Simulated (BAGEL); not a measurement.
**doublet GaH3SeO+: levels of theory compared**

Aim: a comparison of 3 runs (ROHF/6-31G*, ROHF/def2-SVP, UHF/def2-SVP) of doublet GaH3SeO+. 

The calculation is run with BAGEL 1.2.2.

**1. Starting point**

GaH3SeO+: 6 atoms, total charge +1, spin state doublet. SMILES of the parent species: `[OH][GaH][SeH]`. The shape is that of a PBE0-D4/def2-TZVP optimisation. This is one conformer, not always the lowest. That shape belongs to the parent species and isn't relaxed for this state.

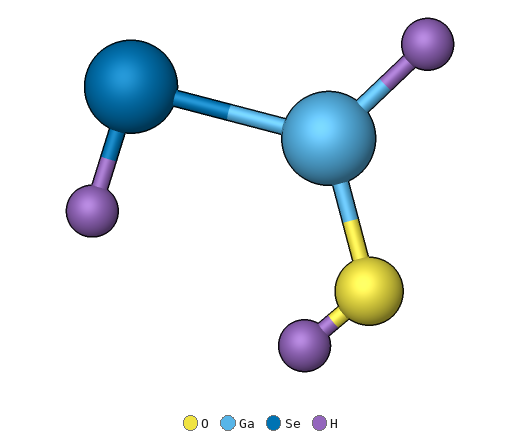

The structure, seen from a chosen angle (oxygen yellow, gallium blue, selenium blue, hydrogen purple).

**2. The energy at ROHF/6-31G(d) (density fitting with qzvpp-jkfit, spherical functions) (run 1)**

File input.json:

```json
{ "bagel": [

{
  "title": "molecule",
  "basis": "6-31gs.json",
  "df_basis": "qzvpp-jkfit",
  "angstrom": true,
  "geometry": [
    { "atom": "O", "xyz": [      -0.993200,      -1.235100,       0.178200 ] },
    { "atom": "Ga", "xyz": [       0.020500,      -0.150500,      -0.807400 ] },
    { "atom": "Se", "xyz": [       1.211500,       1.558000,       0.233400 ] },
    { "atom": "H", "xyz": [      -0.988600,      -1.047100,       1.118600 ] },
    { "atom": "H", "xyz": [       0.072700,      -0.386000,      -2.338400 ] },
    { "atom": "H", "xyz": [       0.719200,       1.196600,       1.569400 ] }
  ]
},

{
  "title": "rohf",
  "charge": 1,
  "nopen": 1
},

{
  "title": "print",
  "file": "orbitals.molden",
  "orbitals": true
}

]}
```

The basis set 6-31G* is read from a file made from the Basis Set Exchange's data (not shown).

Started as:

```console
$ BAGEL_NUM_THREADS=1 BAGEL input.json > input.out
```

Log:

```text
* using 1 threads per process

  ===============================================================
  ===============================================================

  *** Geometry ***

  { "atom" : "O", "xyz" : [     -1.876876,     -2.334001,      0.336749 ] },
  { "atom" : "Ga", "xyz" : [      0.038739,     -0.284404,     -1.525765 ] },
  { "atom" : "Se", "xyz" : [      2.289403,      2.944193,      0.441062 ] },
  { "atom" : "H", "xyz" : [     -1.868183,     -1.978732,      2.113848 ] },
  { "atom" : "H", "xyz" : [      0.137383,     -0.729434,     -4.418936 ] },
  { "atom" : "H", "xyz" : [      1.359091,      2.261246,      2.965736 ] },

  Number of auxiliary basis functions:      663

  Since a DF basis is specified, we compute 2- and 3-index integrals:
    o Being stored without compression. Storage requirement is 0.037 GB

  Number of basis functions:       84
  Number of electrons      :       76

    * METHOD: MOLECULE                             0.45

  *** Open-shell HF ***

  === Nuclear Repulsion ===
   407.2820192516

      * DIIS with orbital gradients will be used.

  === ROHF iteration (6-31gs.json) ===
      0      -4398.50756763          0.04068683           0.28
      1      -4398.60857009          0.03637952           0.27
      2      -4398.67321324          0.02890153           0.27
      3      -4398.77371924          0.00225296           0.27
      4      -4398.77776984          0.00174430           0.27
      5      -4398.78083571          0.00131695           0.27
      6      -4398.78386326          0.00060858           0.27
      7      -4398.78456462          0.00041937           0.27
      8      -4398.78478844          0.00028997           0.27
      9      -4398.78494662          0.00017739           0.27
     10      -4398.78503347          0.00010125           0.27
     11      -4398.78507267          0.00009026           0.27
     12      -4398.78509962          0.00009327           0.27
     13      -4398.78509140          0.00008167           0.27
     14      -4398.78506010          0.00004309           0.28
     15      -4398.78505081          0.00002149           0.28
     16      -4398.78505292          0.00001005           0.27
     17      -4398.78505489          0.00000534           0.28
     18      -4398.78505631          0.00000301           0.28
     19      -4398.78505659          0.00000260           0.28
     20      -4398.78505653          0.00000237           0.28
     21      -4398.78505662          0.00000243           0.27
     22      -4398.78505659          0.00000237           0.28
     23      -4398.78505659          0.00000227           0.27
     24      -4398.78505662          0.00000191           0.27
     25      -4398.78505657          0.00000133           0.27
     26      -4398.78505647          0.00000091           0.27
[... 4 lines of this table left out ...]
     31      -4398.78505648          0.00000009           0.27
     32      -4398.78505648          0.00000008           0.27
     33      -4398.78505647          0.00000008           0.28
     34      -4398.78505647          0.00000008           0.28
     35      -4398.78505647          0.00000008           0.27
     36      -4398.78505647          0.00000008           0.28
     37      -4398.78505647          0.00000008           0.28
     38      -4398.78505647          0.00000008           0.27
     39      -4398.78505647          0.00000008           0.27
     40      -4398.78505647          0.00000005           0.27
     41      -4398.78505647          0.00000003           0.27
     42      -4398.78505647          0.00000001           0.27
     43      -4398.78505647          0.00000001           0.27
    * SCF iteration converged.

    * S^2 (ROHF) is 0.7500

    * Permanent dipole moment:
           (   -0.585194,    -0.858766,    -0.627208) a.u.

    * METHOD: ROHF                                12.41

    * METHOD: PRINT                                0.01

  ===============================================================
```

Run time: 13 s. Hardware: 1 thread of Arm Neoverse V2, shared host; peak memory 0.18 GiB.

**3. A single-point energy at ROHF/def2-SVP (density fitting with qzvpp-jkfit) (run 2)**

File calc.json:

```json
{ "bagel" : [

{
  "title" : "molecule",
  "basis" : "svp",
  "df_basis" : "qzvpp-jkfit",
  "angstrom" : true,
  "geometry" : [
    { "atom" : "O", "xyz" : [   -0.993200,   -1.235100,    0.178200 ] },
    { "atom" : "Ga", "xyz" : [    0.020500,   -0.150500,   -0.807400 ] },
    { "atom" : "Se", "xyz" : [    1.211500,    1.558000,    0.233400 ] },
    { "atom" : "H", "xyz" : [   -0.988600,   -1.047100,    1.118600 ] },
    { "atom" : "H", "xyz" : [    0.072700,   -0.386000,   -2.338400 ] },
    { "atom" : "H", "xyz" : [    0.719200,    1.196600,    1.569400 ] }
  ]
},
{
  "title" : "rohf",
  "charge" : 1,
  "nopen" : 1
},
{
  "title" : "print",
  "file" : "orbitals.molden",
  "orbitals" : true
}

]}
```

Started as:

```console
$ BAGEL_NUM_THREADS=1 BAGEL calc.json > calc.out
```

Log:

```text
* using 1 threads per process

  ===============================================================
  ===============================================================

  *** Geometry ***

  { "atom" : "O", "xyz" : [     -1.876876,     -2.334001,      0.336749 ] },
  { "atom" : "Ga", "xyz" : [      0.038739,     -0.284404,     -1.525765 ] },
  { "atom" : "Se", "xyz" : [      2.289403,      2.944193,      0.441062 ] },
  { "atom" : "H", "xyz" : [     -1.868183,     -1.978732,      2.113848 ] },
  { "atom" : "H", "xyz" : [      0.137383,     -0.729434,     -4.418936 ] },
  { "atom" : "H", "xyz" : [      1.359091,      2.261246,      2.965736 ] },

  Number of auxiliary basis functions:      663

  Since a DF basis is specified, we compute 2- and 3-index integrals:
    o Being stored without compression. Storage requirement is 0.046 GB

  Number of basis functions:       93
  Number of electrons      :       76

    * METHOD: MOLECULE                             0.42

  *** Open-shell HF ***

  === Nuclear Repulsion ===
   407.2820192516

      * DIIS with orbital gradients will be used.

  === ROHF iteration (svp) ===
      0      -4398.60614538          0.03631552           0.39
      1      -4398.68579841          0.03289063           0.37
      2      -4398.74648662          0.02522743           0.38
      3      -4398.83375389          0.00127904           0.38
      4      -4398.83441813          0.00049761           0.38
      5      -4398.83451908          0.00020652           0.38
      6      -4398.83453834          0.00006531           0.38
      7      -4398.83454189          0.00002337           0.38
      8      -4398.83454249          0.00000794           0.38
      9      -4398.83454255          0.00000233           0.37
     10      -4398.83454255          0.00000090           0.36
     11      -4398.83454255          0.00000040           0.37
     12      -4398.83454254          0.00000016           0.38
     13      -4398.83454254          0.00000011           0.39
     14      -4398.83454254          0.00000008           0.36
     15      -4398.83454254          0.00000006           0.39
     16      -4398.83454254          0.00000003           0.39
     17      -4398.83454254          0.00000001           0.37
     18      -4398.83454254          0.00000001           0.37
    * SCF iteration converged.

    * S^2 (ROHF) is 0.7500

    * Permanent dipole moment:
           (   -0.818471,    -1.205827,    -0.895914) a.u.

    * METHOD: ROHF                                 7.59

    * METHOD: PRINT                                0.01

  ===============================================================
```

Wall time 8.4 s (1 thread of Arm Neoverse V2, shared host); peak memory 0.19 GiB.

**4. A single-point energy at UHF/def2-SVP (density fitting with qzvpp-jkfit) (run 3)**

File hf.json:

```json
{ "bagel" : [

{
  "title" : "molecule",
  "basis" : "svp",
  "df_basis" : "qzvpp-jkfit",
  "angstrom" : true,
  "geometry" : [
    { "atom" : "O", "xyz" : [      -0.993200,      -1.235100,       0.178200 ] },
    { "atom" : "Ga", "xyz" : [       0.020500,      -0.150500,      -0.807400 ] },
    { "atom" : "Se", "xyz" : [       1.211500,       1.558000,       0.233400 ] },
    { "atom" : "H", "xyz" : [      -0.988600,      -1.047100,       1.118600 ] },
    { "atom" : "H", "xyz" : [       0.072700,      -0.386000,      -2.338400 ] },
    { "atom" : "H", "xyz" : [       0.719200,       1.196600,       1.569400 ] }
  ]
},

{ "title" : "uhf", "charge" : 1, "nopen" : 1 },

{ "title" : "print", "file" : "orbitals.molden", "orbitals" : true }

]}
```

Started as:

```console
$ BAGEL_NUM_THREADS=1 BAGEL hf.json > hf.out
```

Log:

```text
* using 1 threads per process

  ===============================================================
  ===============================================================

  *** Geometry ***

  { "atom" : "O", "xyz" : [     -1.876876,     -2.334001,      0.336749 ] },
  { "atom" : "Ga", "xyz" : [      0.038739,     -0.284404,     -1.525765 ] },
  { "atom" : "Se", "xyz" : [      2.289403,      2.944193,      0.441062 ] },
  { "atom" : "H", "xyz" : [     -1.868183,     -1.978732,      2.113848 ] },
  { "atom" : "H", "xyz" : [      0.137383,     -0.729434,     -4.418936 ] },
  { "atom" : "H", "xyz" : [      1.359091,      2.261246,      2.965736 ] },

  Number of auxiliary basis functions:      663

  Since a DF basis is specified, we compute 2- and 3-index integrals:
    o Being stored without compression. Storage requirement is 0.046 GB

  Number of basis functions:       93
  Number of electrons      :       76

    * METHOD: MOLECULE                             0.42

  *** Open-shell HF ***

  === Nuclear Repulsion ===
   407.2820192516

      * DIIS with orbital gradients will be used.

  === UHF iteration (svp) ===
      0      -4398.60614538          0.03631552           0.37
      1      -4398.68923113          0.03287273           0.38
      2      -4398.75080569          0.02518731           0.38
      3      -4398.83769169          0.00127186           0.36
      4      -4398.83842803          0.00049922           0.38
      5      -4398.83853678          0.00020721           0.38
      6      -4398.83856438          0.00006735           0.38
      7      -4398.83857261          0.00002457           0.38
      8      -4398.83857447          0.00000814           0.37
      9      -4398.83857512          0.00000275           0.38
     10      -4398.83857537          0.00000129           0.38
     11      -4398.83857549          0.00000079           0.38
     12      -4398.83857553          0.00000044           0.39
     13      -4398.83857556          0.00000025           0.38
     14      -4398.83857557          0.00000012           0.38
     15      -4398.83857557          0.00000006           0.38
     16      -4398.83857557          0.00000004           0.37
     17      -4398.83857557          0.00000003           0.38
     18      -4398.83857557          0.00000002           0.38
     19      -4398.83857557          0.00000001           0.37
     20      -4398.83857557          0.00000001           0.37
    * SCF iteration converged.

    * S^2 (UHF) is 0.7599

    * Permanent dipole moment:
           (   -0.818573,    -1.205647,    -0.894332) a.u.

    * METHOD: UHF                                  8.32

    * METHOD: PRINT                                0.01

  ===============================================================
```

Wall time 9 s (1 thread of Arm Neoverse V2, shared host); peak memory 0.19 GiB.

**5. Overview of the runs**

| run | level | energy (Eh) | ⟨S²⟩ | wall time |
| --- | --- | --- | --- | --- |
| 1 | ROHF/6-31G* (density fitting with qzvpp-jkfit, spherical functions) | -4398.785056 | 0.750 | 13 s |
| 2 | ROHF/def2-SVP (density fitting with qzvpp-jkfit) | -4398.834543 | 0.750 | 8.4 s |
| 3 | UHF/def2-SVP (density fitting with qzvpp-jkfit) | -4398.838576 | 0.760 | 9 s |

**6. Outcome**

```
           quantity           value
run 3: total energy  -4398.83858 Eh
        run 3: ⟨S²⟩           0.760
```

Over the runs the total energy spans 1.456 eV. All runs together took 31 s, the longest 13 s.
